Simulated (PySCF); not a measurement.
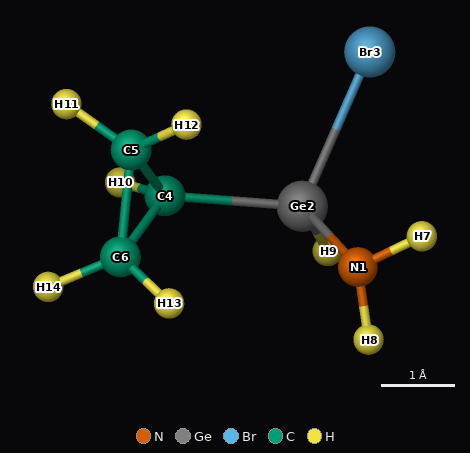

The structure as given in the input (ball-and-stick view, seen at a tilt; atoms are numbered from 1 in the order of the input). Sticks mark near contacts.

# C3H8BrGeN: one change and its effect

System: C3H8BrGeN.
Method of run 1: TDDFT CAM-B3LYP/def2-SVPD, vertical, gas phase, core orbitals frozen in the response (PySCF 2.14.0).

The geometry comes from this level: PBE0-D3(BJ)/def2-SVP. Text and figures count atoms from 1; the logs count them from 0 in places.

**Input file, run 1**
```
{"job": {"kind": "uv", "xc": "CAM-B3LYP", "basis": "def2-SVPD", "ip": true}, "charge": 0, "multiplicity": 1}
N      2.512517    -0.095761     0.345746
Ge     1.473237     0.157801     1.836674
Br     1.859492    -1.741239     3.111019
C     -0.371333     0.174819     1.290862
C     -0.889806    -0.979652     0.476755
C     -0.688254     0.345954    -0.176429
H      3.281005    -0.742312     0.506314
H      2.888829     0.760037    -0.055359
H      1.871314     1.367436     2.708068
H     -1.070503     0.623465     2.003781
H     -1.908726    -1.318378     0.681659
H     -0.191550    -1.783644     0.224078
H      0.154169     0.431944    -0.869275
H     -1.563497     0.946878    -0.437493
```

The first line tells a small driver script what to run in PySCF; the rest is the geometry in Å.

Hardware: 1 CPU thread, shared host.

**Output (run 1)**
```
coarse grid: 55184 points
cycle   1  E = -4824.4698598379  dE = -9.726e-01  |g| = 6.060e-01  |ddm| = 5.566e+00
cycle   2  E = -4824.4650639573  dE =  4.796e-03  |g| = 6.722e-01  |ddm| = 2.240e+00
cycle   3  E = -4824.5395122624  dE = -7.445e-02  |g| = 5.182e-02  |ddm| = 1.025e+00
cycle   4  E = -4824.5399751794  dE = -4.629e-04  |g| = 2.773e-02  |ddm| = 1.520e-01
cycle   5  E = -4824.5401361745  dE = -1.610e-04  |g| = 7.595e-03  |ddm| = 3.803e-02
cycle   6  E = -4824.5401469885  dE = -1.081e-05  |g| = 7.732e-04  |ddm| = 2.284e-02
cycle   7  E = -4824.5401472241  dE = -2.356e-07  |g| = 3.021e-04  |ddm| = 3.065e-03
final grid: 113704 points
cycle   8  E = -4824.5400662908  dE = -7.142e-08  |g| = 2.341e-04  |ddm| = 4.946e-03
cycle   9  E = -4824.5400662961  dE = -5.350e-09  |g| = 2.072e-04  |ddm| = 9.175e-04
cycle  10  E = -4824.5400663060  dE = -9.908e-09  |g| = 2.922e-05  |ddm| = 3.536e-04
cycle  11  E = -4824.5400663061  dE = -9.186e-11  |g| = 7.424e-06  |ddm| = 5.152e-05
converged SCF energy = -4824.5400663061

Static polarisability (au): isotropic 92.577, principal 81.806 89.426 106.497

Singlet excitations
state   eV       nm        f      main configurations
  1   6.3590    195.0   0.00635   H->L 0.79
  2   6.5094    190.5   0.02888   H-1->L 0.82
  3   6.6482    186.5   0.04587   H->L+1 0.54, H-2->L 0.27
  4   6.8324    181.5   0.01421   H-2->L 0.52, H->L+1 0.13, H-2->L+1 0.09
  5   7.5304    164.6   0.00962   H-1->L+1 0.52, H-3->L 0.17
  6   7.6139    162.8   0.02507   H->L+2 0.61, H->L+3 0.10
  7   7.7168    160.7   0.03553   H-3->L 0.61, H-1->L+1 0.13, H-2->L+1 0.11
  8   7.7982    159.0   0.09764   H-4->L 0.40, H-2->L+1 0.16, H-1->L+2 0.10
  9   7.8538    157.9   0.02908   H-1->L+2 0.49, H-4->L 0.27
 10   7.9522    155.9   0.11122   H-2->L+1 0.36, H-1->L+2 0.15, H-3->L 0.10

Triplet excitations (Tamm-Dancoff, eV): 5.9966 6.1128 6.1621 6.5062
Vertical ionisation energy (delta-SCF) = 9.7900 eV
```

The input of run 2 differs as follows (lines with − go, lines with + come):
```diff
-"xc": "CAM-B3LYP"
+"xc": "LC-wPBE"
```

Predict how the results change.

The total energies belong to different methods, so their difference says nothing on which is more stable or more accurate. The HOMO goes from −9.04 to −10.41 eV. The LUMO goes from 0.64 to 1.73 eV. The dipole moment goes from 2.46 to 2.49 D. The lowest excitation goes from 6.36 to 6.79 eV. The strongest computed line goes from 7.95 to 8.70 eV (the strongest in each run, whichever transition that is). The functional changes from CAM-B3LYP to LC-wPBE. The SCF takes 12 iterations against 11.

**Output (run 2)**
```
coarse grid: 55184 points
cycle   1  E = -4823.5970258244  dE = -8.770e-01  |g| = 6.050e-01  |ddm| = 5.319e+00
cycle   2  E = -4823.6270751710  dE = -3.005e-02  |g| = 5.533e-01  |ddm| = 1.846e+00
cycle   3  E = -4823.6677456134  dE = -4.067e-02  |g| = 5.060e-02  |ddm| = 7.172e-01
cycle   4  E = -4823.6683557661  dE = -6.102e-04  |g| = 1.445e-02  |ddm| = 1.482e-01
cycle   5  E = -4823.6684328832  dE = -7.712e-05  |g| = 5.836e-03  |ddm| = 6.174e-02
cycle   6  E = -4823.6684419132  dE = -9.030e-06  |g| = 1.865e-03  |ddm| = 2.036e-02
final grid: 113704 points
cycle   7  E = -4823.6684052604  dE = -9.374e-07  |g| = 1.820e-03  |ddm| = 1.125e-02
cycle   8  E = -4823.6684054603  dE = -1.999e-07  |g| = 1.772e-03  |ddm| = 6.688e-03
cycle   9  E = -4823.6684060662  dE = -6.059e-07  |g| = 1.167e-04  |ddm| = 2.073e-03
cycle  10  E = -4823.6684060788  dE = -1.255e-08  |g| = 7.503e-05  |ddm| = 9.363e-04
cycle  11  E = -4823.6684060807  dE = -1.895e-09  |g| = 1.060e-05  |ddm| = 3.522e-04
cycle  12  E = -4823.6684060807  dE = -3.274e-11  |g| = 3.743e-06  |ddm| = 3.479e-05
converged SCF energy = -4823.6684060807

Static polarisability (au): isotropic 89.938, principal 79.682 86.918 103.214

Singlet excitations
state   eV       nm        f      main configurations
  1   6.7902    182.6   0.01346   H->L 0.56, H-2->L 0.11, H-1->L 0.10
  2   6.9389    178.7   0.02301   H-1->L 0.63
  3   7.1284    173.9   0.04138   H->L+1 0.34, H-2->L 0.27, H->L+2 0.11
  4   7.3626    168.4   0.01531   H-2->L 0.32, H->L 0.14, H->L+1 0.09
  5   8.2198    150.8   0.00604   H->L+2 0.21, H-1->L+1 0.12, H-3->L 0.12
  6   8.2527    150.2   0.05009   H->L+2 0.20, H->L+1 0.18, H-3->L 0.17
  7   8.4212    147.2   0.21837   H-3->L 0.31, H-4->L 0.24, H-2->L+1 0.11
  8   8.4650    146.5   0.04518   H-1->L+1 0.34, H-4->L 0.08
  9   8.5627    144.8   0.05382   H-1->L+2 0.21, H-2->L+1 0.16, H-4->L 0.12
 10   8.6982    142.5   0.22319   H-2->L+1 0.17, H-2->L+2 0.15, H->L+9 0.10

Triplet excitations (Tamm-Dancoff, eV): 6.3142 6.4516 6.6167 7.0039
Vertical ionisation energy (delta-SCF) = 10.0204 eV
```

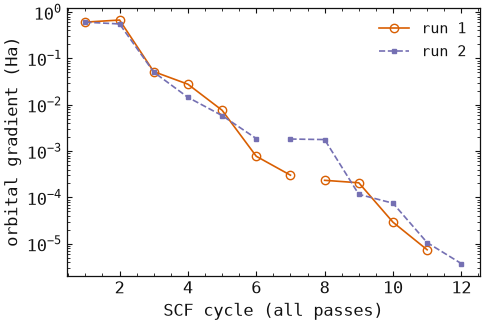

Convergence of the two runs: orbital gradient against the SCF cycle. A break in a curve parts two SCF passes (coarse and final grid). Run 1 takes 11 cycles in all, and run 2 takes 12.

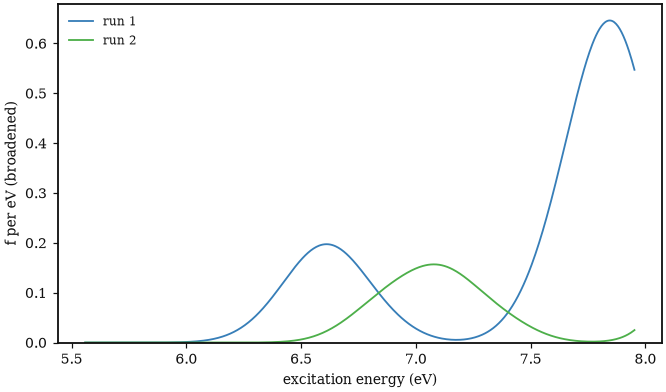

Absorption of the two runs from their computed states, each broadened by a Gaussian of 0.35 eV full width; the range ends where the shorter list of states ends.

**The two runs side by side**

| quantity | run 1 | run 2 |
| --- | --- | --- |
| outcome | converged | converged |
| total energy (hartree) | −4824.540066 | −4823.668406 |
| HOMO (eV) | −9.04 | −10.41 |
| LUMO (eV) | 0.64 | 1.73 |
| dipole moment (D) | 2.46 | 2.49 |
| lowest excitation (eV) | 6.36 | 6.79 |
| SCF iterations | 11 | 12 |
| strongest computed line (eV) | 7.95 | 8.70 |
| basis functions | 223 | 223 |
| wall time (shared host) | 5.3 min | 7.2 min |

For both runs: Spin–orbit coupling is left out, which matters for the heavy atoms.
